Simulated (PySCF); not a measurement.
# PH3: NMR shifts at several levels of theory

Aim: compute the NMR shifts of PH3 (`P`) at several levels, and see how far they spread and what each costs.

Computed with PySCF 2.14.0, with density-fitted response routines of our own, on a single molecule in the gas phase. Atoms count from 0, in the outputs and in this text.

## Step 1: The molecule as given

4 atoms, charge 0, multiplicity 1; geometry from: GFN2-xTB.

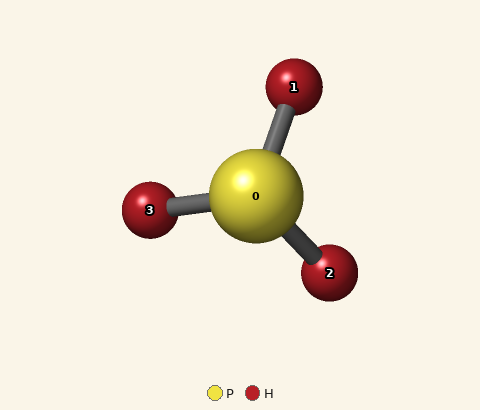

The starting geometry (phosphorus yellow, hydrogen red), atoms numbered.

## Step 2: Shielding tensors: WP04/6-31G

Job settings and geometry (Å):

```
{"job": {"kind": "nmr", "xc": "WP04", "basis": "6-31G", "pop": false}, "charge": 0, "multiplicity": 1}
P     -0.001477     0.003466     0.570380
H     -0.558658     1.008622    -0.205648
H      1.158342    -0.016325    -0.189555
H     -0.587973    -0.990990    -0.198030
```

Level: GIAO WP04/6-31G NMR shielding, non-relativistic, gas phase.

Command:

```
OMP_NUM_THREADS=1 python probes_run.py task.json out
```

The driver reads the jobs from task.json and runs them one after another.

Output:

```text
coarse grid: 3488 points
cycle   1  E = -346.8111468816  dE = -1.021e-01  |g| = 1.368e-01  |ddm| = 1.677e+00
cycle   2  E = -346.8128762125  dE = -1.729e-03  |g| = 1.318e-01  |ddm| = 4.948e-01
cycle   3  E = -346.8199932780  dE = -7.117e-03  |g| = 2.633e-03  |ddm| = 2.141e-01
cycle   4  E = -346.8199962980  dE = -3.020e-06  |g| = 1.390e-04  |ddm| = 6.116e-03
final grid: 28048 points
cycle   5  E = -346.7935437414  dE = -5.811e-07  |g| = 1.287e-04  |ddm| = 4.118e-03
cycle   6  E = -346.7935437443  dE = -2.955e-09  |g| = 1.086e-04  |ddm| = 4.787e-04
cycle   7  E = -346.7935437492  dE = -4.887e-09  |g| = 7.557e-06  |ddm| = 1.911e-04
cycle   8  E = -346.7935437492  dE = -2.024e-11  |g| = 7.623e-07  |ddm| = 1.471e-05
converged SCF energy = -346.7935437492

GIAO shielding tensors (ppm)
atom      isotropic    diamagn.    paramagn.     s11        s22        s33       span
  0 P      616.986     967.629    -350.644    591.397    629.760    629.800     38.404
  1 H       32.197      31.408       0.789     27.619     29.225     39.747     12.128
  2 H       32.197      31.407       0.789     27.619     29.225     39.747     12.128
  3 H       32.195      31.406       0.789     27.617     29.223     39.744     12.127
```

Wall time 0.3 s (1 thread, shared host).

Shifts follow as δ = σ(reference) − σ, with reference shieldings (ppm) from runs at the same level and on the same kind of geometry: 1H TMS 33.29, 31P PH3 617.0. The references are single molecules in the gas phase, so shifts against H2O, NH3, PH3, H3PO4 or CFCl3 are not on the usual liquid scales and can be off by tens of ppm. This molecule is itself the reference for 31P, where its shift is zero by definition. Atoms listed in one row are averaged.

```csv
atoms,environment,σ (ppm),δ (ppm)
"H1, H2, H3",hydrogen on a phosphorus,32.20,1.10
P0,phosphorus bonded to 3 H,617.0,0.0
```

## Step 3: NMR shieldings: B97-2/6-31G

Job settings and geometry (Å):

```
{"job": {"kind": "nmr", "xc": "B97-2", "basis": "6-31G", "pop": false}, "charge": 0, "multiplicity": 1}
P     -0.001477     0.003466     0.570380
H     -0.558658     1.008622    -0.205648
H      1.158342    -0.016325    -0.189555
H     -0.587973    -0.990990    -0.198030
```

With the program's defaults for keys left out, this is: GIAO B97-2/6-31G NMR shielding, non-relativistic, gas phase.

Output:

```text
coarse grid: 3488 points
cycle   1  E = -343.1083626881  dE = -9.726e-02  |g| = 1.001e-01  |ddm| = 1.557e+00
cycle   2  E = -343.1108258877  dE = -2.463e-03  |g| = 8.570e-02  |ddm| = 3.434e-01
cycle   3  E = -343.1137790209  dE = -2.953e-03  |g| = 3.400e-03  |ddm| = 1.315e-01
cycle   4  E = -343.1137833463  dE = -4.325e-06  |g| = 4.969e-04  |ddm| = 9.081e-03
final grid: 28048 points
cycle   5  E = -343.0977353885  dE = -2.017e-06  |g| = 1.411e-03  |ddm| = 8.532e-03
cycle   6  E = -343.0977356396  dE = -2.511e-07  |g| = 1.198e-03  |ddm| = 4.186e-03
cycle   7  E = -343.0977362028  dE = -5.632e-07  |g| = 1.114e-05  |ddm| = 1.883e-03
cycle   8  E = -343.0977362029  dE = -6.673e-11  |g| = 1.715e-06  |ddm| = 3.357e-05
converged SCF energy = -343.0977362029

GIAO shielding tensors (ppm)
atom      isotropic    diamagn.    paramagn.     s11        s22        s33       span
  0 P      649.322     967.013    -317.691    613.214    667.357    667.396     54.182
  1 H       31.755      30.820       0.935     26.987     28.502     39.775     12.789
  2 H       31.754      30.819       0.935     26.987     28.501     39.775     12.788
  3 H       31.752      30.817       0.935     26.985     28.500     39.772     12.787
```

Run time: 0.3 s. Hardware: 1 thread, shared host.

In short: δ P0 0.0, H1 1.43 ppm (means over like atoms).

## Step 4: NMR shieldings: BHandHLYP/6-31G

Job settings and geometry (Å):

```
{"job": {"kind": "nmr", "xc": "BHandHLYP", "basis": "6-31G", "pop": false}, "charge": 0, "multiplicity": 1}
P     -0.001477     0.003466     0.570380
H     -0.558658     1.008622    -0.205648
H      1.158342    -0.016325    -0.189555
H     -0.587973    -0.990990    -0.198030
```

Method: GIAO BHandHLYP/6-31G NMR shielding, non-relativistic, gas phase.

Output:

```text
coarse grid: 3488 points
cycle   1  E = -343.0725952171  dE = -1.195e-01  |g| = 1.003e-01  |ddm| = 1.519e+00
cycle   2  E = -343.0780157440  dE = -5.421e-03  |g| = 4.258e-02  |ddm| = 2.783e-01
cycle   3  E = -343.0786931734  dE = -6.774e-04  |g| = 6.629e-03  |ddm| = 7.612e-02
cycle   4  E = -343.0787127093  dE = -1.954e-05  |g| = 8.774e-04  |ddm| = 1.781e-02
cycle   5  E = -343.0787132660  dE = -5.567e-07  |g| = 7.547e-05  |ddm| = 3.562e-03
final grid: 28048 points
cycle   6  E = -343.0654617810  dE = -1.804e-07  |g| = 3.201e-04  |ddm| = 2.891e-03
cycle   7  E = -343.0654618089  dE = -2.792e-08  |g| = 1.756e-04  |ddm| = 7.863e-04
cycle   8  E = -343.0654618206  dE = -1.172e-08  |g| = 4.604e-06  |ddm| = 2.921e-04
cycle   9  E = -343.0654618206  dE = -2.154e-11  |g| = 4.088e-07  |ddm| = 2.652e-05
converged SCF energy = -343.0654618206

GIAO shielding tensors (ppm)
atom      isotropic    diamagn.    paramagn.     s11        s22        s33       span
  0 P      660.830     966.419    -305.588    626.805    677.824    677.862     51.057
  1 H       31.955      31.048       0.906     27.184     28.771     39.910     12.725
  2 H       31.954      31.047       0.907     27.184     28.770     39.909     12.725
  3 H       31.952      31.045       0.907     27.182     28.769     39.906     12.724
```

Wall time 0.2 s (1 thread, shared host).

In short: δ P0 0.0, H1 1.35 ppm (means over like atoms).

## Step 5: Shielding tensors: CAM-B3LYP/6-31G

Job settings and geometry (Å):

```
{"job": {"kind": "nmr", "xc": "CAM-B3LYP", "basis": "6-31G", "pop": false}, "charge": 0, "multiplicity": 1}
P     -0.001477     0.003466     0.570380
H     -0.558658     1.008622    -0.205648
H      1.158342    -0.016325    -0.189555
H     -0.587973    -0.990990    -0.198030
```

Level: GIAO CAM-B3LYP/6-31G NMR shielding, non-relativistic, gas phase.

Output:

```text
coarse grid: 3488 points
cycle   1  E = -343.0891515182  dE = -1.264e-01  |g| = 1.049e-01  |ddm| = 1.516e+00
cycle   2  E = -343.0951603122  dE = -6.009e-03  |g| = 4.629e-02  |ddm| = 2.921e-01
cycle   3  E = -343.0959175170  dE = -7.572e-04  |g| = 7.280e-03  |ddm| = 7.801e-02
cycle   4  E = -343.0959410742  dE = -2.356e-05  |g| = 1.096e-03  |ddm| = 2.033e-02
cycle   5  E = -343.0959418350  dE = -7.608e-07  |g| = 1.030e-04  |ddm| = 4.140e-03
final grid: 28048 points
cycle   6  E = -343.0751752277  dE = -1.766e-07  |g| = 3.577e-04  |ddm| = 2.810e-03
cycle   7  E = -343.0751752599  dE = -3.222e-08  |g| = 1.993e-04  |ddm| = 8.499e-04
cycle   8  E = -343.0751752744  dE = -1.454e-08  |g| = 5.873e-06  |ddm| = 3.237e-04
cycle   9  E = -343.0751752745  dE = -3.575e-11  |g| = 6.503e-07  |ddm| = 3.653e-05
converged SCF energy = -343.0751752745

GIAO shielding tensors (ppm)
atom      isotropic    diamagn.    paramagn.     s11        s22        s33       span
  0 P      653.791     966.595    -312.804    617.858    671.739    671.777     53.920
  1 H       31.815      30.969       0.846     27.036     28.597     39.811     12.775
  2 H       31.814      30.968       0.846     27.035     28.597     39.810     12.775
  3 H       31.812      30.966       0.846     27.034     28.595     39.807     12.773
```

It took 0.4 s on 1 thread, shared host.

This run: δ P0 0.0, H1 1.32 ppm (means over like atoms).

## Step 6: Shielding tensors: wB97X-D/6-31G

Job settings and geometry (Å):

```
{"job": {"kind": "nmr", "xc": "wB97X-D", "basis": "6-31G", "pop": false}, "charge": 0, "multiplicity": 1}
P     -0.001477     0.003466     0.570380
H     -0.558658     1.008622    -0.205648
H      1.158342    -0.016325    -0.189555
H     -0.587973    -0.990990    -0.198030
```

Level: GIAO wB97X-D/6-31G NMR shielding, non-relativistic, gas phase.

Output:

```text
coarse grid: 3488 points
cycle   1  E = -343.0789625739  dE = -1.428e-01  |g| = 1.204e-01  |ddm| = 1.510e+00
cycle   2  E = -343.0872455050  dE = -8.283e-03  |g| = 4.358e-02  |ddm| = 3.021e-01
cycle   3  E = -343.0878867217  dE = -6.412e-04  |g| = 8.505e-03  |ddm| = 7.783e-02
cycle   4  E = -343.0879238723  dE = -3.715e-05  |g| = 1.506e-03  |ddm| = 2.661e-02
cycle   5  E = -343.0879252556  dE = -1.383e-06  |g| = 1.488e-04  |ddm| = 6.438e-03
final grid: 28048 points
cycle   6  E = -343.0720761060  dE = -1.736e-06  |g| = 5.154e-04  |ddm| = 4.202e-03
cycle   7  E = -343.0720762070  dE = -1.009e-07  |g| = 2.329e-04  |ddm| = 1.411e-03
cycle   8  E = -343.0720762269  dE = -1.998e-08  |g| = 2.902e-05  |ddm| = 3.460e-04
cycle   9  E = -343.0720762276  dE = -6.706e-10  |g| = 2.541e-06  |ddm| = 9.326e-05
converged SCF energy = -343.0720762276

GIAO shielding tensors (ppm)
atom      isotropic    diamagn.    paramagn.     s11        s22        s33       span
  0 P      652.809     966.829    -314.020    615.840    671.274    671.312     55.473
  1 H       31.770      30.880       0.890     26.976     28.514     39.820     12.844
  2 H       31.769      30.879       0.890     26.975     28.513     39.819     12.844
  3 H       31.767      30.877       0.890     26.974     28.512     39.816     12.842
```

It took 0.3 s on 1 thread, shared host.

In short: δ P0 0.0, H1 1.40 ppm (means over like atoms).

## Step 7: Shielding tensors: LC-wPBE/6-31G

Job settings and geometry (Å):

```
{"job": {"kind": "nmr", "xc": "LC-wPBE", "basis": "6-31G", "pop": false}, "charge": 0, "multiplicity": 1}
P     -0.001477     0.003466     0.570380
H     -0.558658     1.008622    -0.205648
H      1.158342    -0.016325    -0.189555
H     -0.587973    -0.990990    -0.198030
```

Level: GIAO LC-wPBE/6-31G NMR shielding, non-relativistic, gas phase.

Output:

```text
coarse grid: 3488 points
cycle   1  E = -342.9779444208  dE = -1.569e-01  |g| = 1.239e-01  |ddm| = 1.496e+00
cycle   2  E = -342.9872316829  dE = -9.287e-03  |g| = 3.026e-02  |ddm| = 2.821e-01
cycle   3  E = -342.9876184993  dE = -3.868e-04  |g| = 8.341e-03  |ddm| = 7.794e-02
cycle   4  E = -342.9876587700  dE = -4.027e-05  |g| = 1.873e-03  |ddm| = 2.637e-02
cycle   5  E = -342.9876613460  dE = -2.576e-06  |g| = 2.615e-04  |ddm| = 8.067e-03
final grid: 28048 points
cycle   6  E = -342.9677116689  dE = -3.768e-06  |g| = 1.082e-03  |ddm| = 9.333e-03
cycle   7  E = -342.9677120836  dE = -4.147e-07  |g| = 4.149e-04  |ddm| = 2.106e-03
cycle   8  E = -342.9677121385  dE = -5.491e-08  |g| = 4.916e-05  |ddm| = 6.916e-04
cycle   9  E = -342.9677121411  dE = -2.539e-09  |g| = 4.288e-06  |ddm| = 2.430e-04
cycle  10  E = -342.9677121411  dE = -2.217e-11  |g| = 5.851e-07  |ddm| = 3.209e-05
converged SCF energy = -342.9677121411

GIAO shielding tensors (ppm)
atom      isotropic    diamagn.    paramagn.     s11        s22        s33       span
  0 P      658.749     966.809    -308.060    621.317    677.446    677.485     56.168
  1 H       31.742      30.913       0.829     26.875     28.441     39.910     13.035
  2 H       31.742      30.911       0.830     26.875     28.441     39.909     13.034
  3 H       31.740      30.910       0.830     26.873     28.439     39.906     13.033
```

Run time: 0.4 s. Hardware: 1 thread, shared host.

Key values: δ P0 0.0, H1 1.40 ppm (means over like atoms).

(Part 1 of 2 ends here.)
